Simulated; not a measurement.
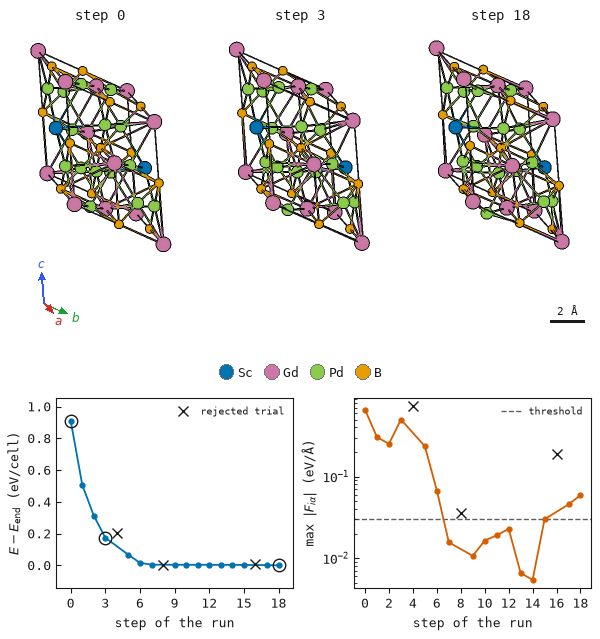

Frames of a relaxation of a defect cell of composition Gd3ScB4Pd12, marked on the history of the run. A ball-and-stick model of the cell of the calculation, seen slightly off an axis.

Atoms near the defect were shaken at random by about 0.03 Å in each direction, so part of the fall in energy undoes that.

Theory: DFT PBEsol, scalar-relativistic, plane waves, PAW.

Input
```yaml
crystal:
  lattice:
    - [-4.2762206012, 4.2762206012, 4.2762206012]
    - [4.2762206012, -4.2762206012, 4.2762206012]
    - [4.2762206012, 4.2762206012, -4.2762206012]
  atoms:
    - { symbol: Sc, position: [0.4988400221, -0.0049259899, 0.494430286] }
    - { symbol: Gd, position: [0.0, 0.5, 0.5], spin: 7.61 }
    - { symbol: Gd, position: [0.0, 0.0, 0.0], spin: 7.61 }
    - { symbol: Gd, position: [0.5, 0.5, 0.0], spin: 7.61 }
    - { symbol: Pd, position: [0.4976392766, 0.7510953454, 0.7564163861] }
    - { symbol: Pd, position: [0.0080926524, 0.2608244333, 0.7559165481] }
    - { symbol: Pd, position: [-0.0017863794, 0.7374666821, 0.2492846181] }
    - { symbol: Pd, position: [0.4973205376, 0.2516217111, 0.2525699537] }
    - { symbol: Pd, position: [0.2471088689, 0.5016083608, 0.2429395176] }
    - { symbol: Pd, position: [0.7440142341, 0.0019713076, 0.2487323735] }
    - { symbol: Pd, position: [0.7546302238, 0.4960100134, 0.7489325726] }
    - { symbol: Pd, position: [0.2508938902, 0.0067058377, 0.7593020227] }
    - { symbol: Pd, position: [0.7452516104, 0.7519960508, 0.4981285797] }
    - { symbol: Pd, position: [0.2496920884, 0.2531745203, 0.5022171155] }
    - { symbol: Pd, position: [0.2466057299, 0.7409351956, -0.0124210645] }
    - { symbol: Pd, position: [0.7495678525, 0.2532053464, 0.0003447595] }
    - { symbol: B, position: [0.5, 0.5, 0.5] }
    - { symbol: B, position: [0.0, 0.0, 0.5] }
    - { symbol: B, position: [0.0, 0.5, 0.0] }
    - { symbol: B, position: [0.5, 0.0, 0.0] }
basis:
  ecutwfc: 420
  xc_grid: 2
kpoints:
  mp_grid: { grid: [4, 4, 4], shift: [0.5, 0.5, 0.5] }
hamiltonian:
  xc: pbesol
scf:
  occupations: { method: gaussian, width: 0.05 }
  lower_state_search: "off"
output:
  forces: true
  stress: false
  eigenvalues: true
  populations: true
  hubbard: { sites: [{ species: Gd, l: f }] }
  write_density: true
  write_potential: true
  elf: true
  volumetric_format: npy
magnetization:
  spin_polarized: true
relax:
  adjacent_minimum: "off"
  f_tol: 0.03
  max_steps: 40
```

Run as
```bash
dft run input.yaml --threads 8 --pin off --max-ram 14336MiB --backend cpu --events-out ev --progress --plain --runs-dir out
```

Q: What happens along the run?

A: The run was cut off at its time limit before the relaxation converged, so the last structure is only a point on the way. Pd7 moves most: 0.46 Å along [3 2 2]. Largest moves by element: Pd 0.46 Å, Gd 0.22 Å, B 0.18 Å, Sc 0.05 Å. The lattice vectors keep their values. Near-neighbour distances that change, for instance: Sc1–Pd16 3.060 → 2.591 Å, Sc1–Pd7 3.028 → 2.588 Å, Sc1–Pd10 2.969 → 2.587 Å, Gd3–B18 3.703 → 3.379 Å. Among the angles between lasting bonds that change: B19–Pd16–B20 178.8° → 151.2°, B18–Pd10–B20 178.3° → 151.1°, Pd7–B19–Pd16 88.0° → 113.3°. After 15 accepted moves (18 points after the start) the energy has fallen by 0.910 eV per cell of the calculation. The largest force component goes from 0.66 to 0.059 eV/Å. The line search rejected the trial steps at points 4, 8, 16 of the run. The forces were under the threshold at step 7, but the run went on from there. From step 0 to 3: Pd7 moves most (0.44 Å), energy −0.736 eV per cell of the calculation. From step 3 to 18: Pd16 moves most (0.22 Å), energy −0.174 eV per cell of the calculation.

```
step  E − E(0), meV/atom  largest force component, eV/Å      note
   0                0.00                         0.6576          
   1              -20.16                         0.3031          
   2              -29.88                         0.2524          
   3              -36.80                         0.5002          
   4              -35.16                         0.7237  rejected
   5              -42.20                         0.2346          
   6              -44.70                         0.0673          
   7              -45.29                         0.0156          
   8              -45.28                         0.0352  rejected
   9              -45.32                         0.0107          
  10              -45.32                         0.0164          
  11              -45.33                         0.0190          
  12              -45.33                         0.0229          
  13              -45.34                         0.0066          
  14              -45.34                         0.0054          
  15              -45.37                         0.0300          
  16              -45.05                         0.1872  rejected
  17              -45.43                         0.0456          
  18              -45.50                         0.0590
```

Limits of the set-up: the periodic images lie only 7.4 Å apart, so the values are limited by the cell's size.

The PBEsol relaxation behind this (20 atoms in its input) was stopped at its time limit after 43 min of wall time on 8 threads of Arm Neoverse V1, with a peak memory of 4.6 GiB. The host was shared with other jobs. The program was a development build.
